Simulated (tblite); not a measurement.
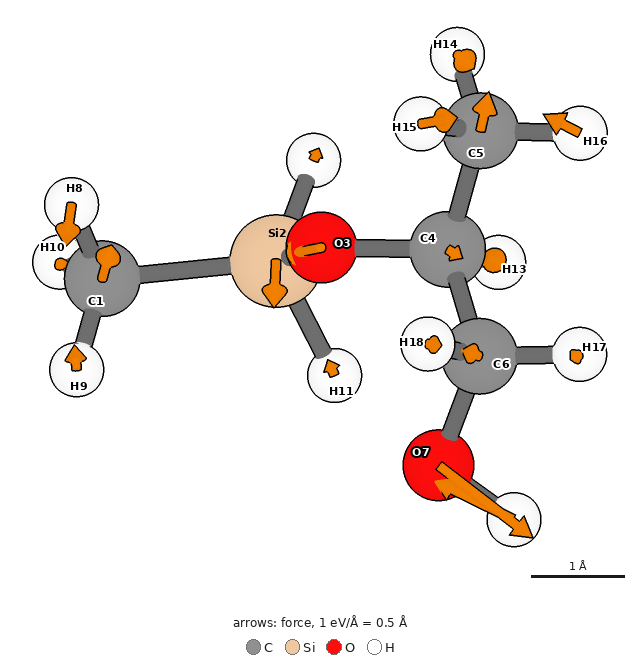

Starting geometry of C4H12O2Si with the computed forces as orange arrows. A ball-and-stick model, seen at a tilt.

Method: GFN2-xTB geometry optimisation, gas phase in tblite. 

### Is this structure relaxed? If not, where do the atoms go?

It isn't relaxed: the largest force vector, on an O atom, is 2.62 eV/Å. The final displacements have little in common with the starting forces (cosine between the two patterns 0.17). After 204 geometry steps the energy has fallen by 64.0 kJ/mol. The atom that moves furthest after the best rigid fit is an H atom (2.34 Å). By element the largest moves are H 2.34 Å, Si 0.93 Å, O 0.88 Å, C 0.41 Å. Near-neighbour distances that change, for instance: H–O 1.014 → 0.964 Å, O–Si 1.676 → 1.626 Å, C–H 1.125 → 1.085 Å, H–Si 1.495 → 1.463 Å. Bond angles that change, for instance: Si–O–C 115.9° → 129.9°, Si–C–H 103.9° → 112.1°, O–Si–H 107.1° → 113.7°. Among other motions, groups turn about C–O by about 85°, C–O by about 65°. The run took 2.5 s on 1 thread of Arm Neoverse N1, with other jobs on the host.
